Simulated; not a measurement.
# Ca on Pt(100): the work function

The potential energy of an electron, averaged over planes parallel to the surface, for a clean slab of Pt(100) and one with Ca on its upper face (PBE). Zero is each slab's Fermi level.

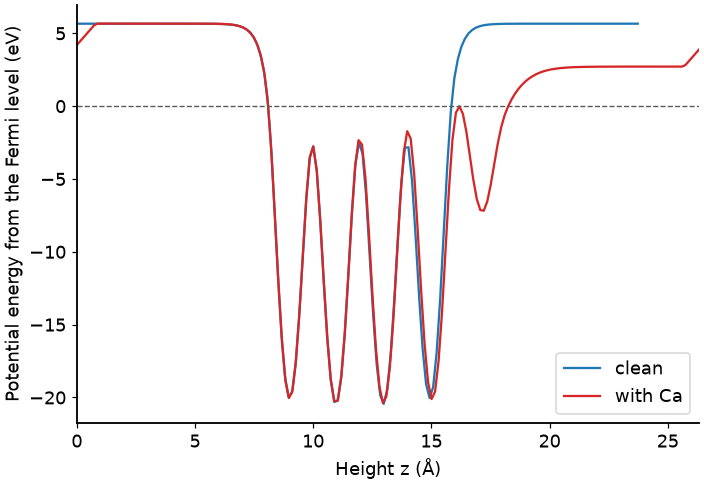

There is one Ca atom to 15.4 Å² of surface. Ca lowers the work function of the covered face from 5.66 to 2.71 eV; the bare lower face of the same slab stays at 5.66 eV. A drop means that the layer carries a dipole with its positive end outwards, of 0.25 e Å for each adsorbate. The slopes at the cell's edges are the counter-step of the dipole correction.

Unless a measurement is named, the values are calculated.

What the underlying runs cost (PBE, cutoff 420 eV), all on 4 threads of Arm Neoverse V2, shared host:

| run | formula | atoms | k-mesh | wall time |
| --- | --- | --- | --- | --- |
| relaxation of atoms | Pt | 4 | 12×12×1 | 19 s |
| relaxation of atoms and DOS | CaPt8 | 18 | 6×6×1 | 3.7 min |
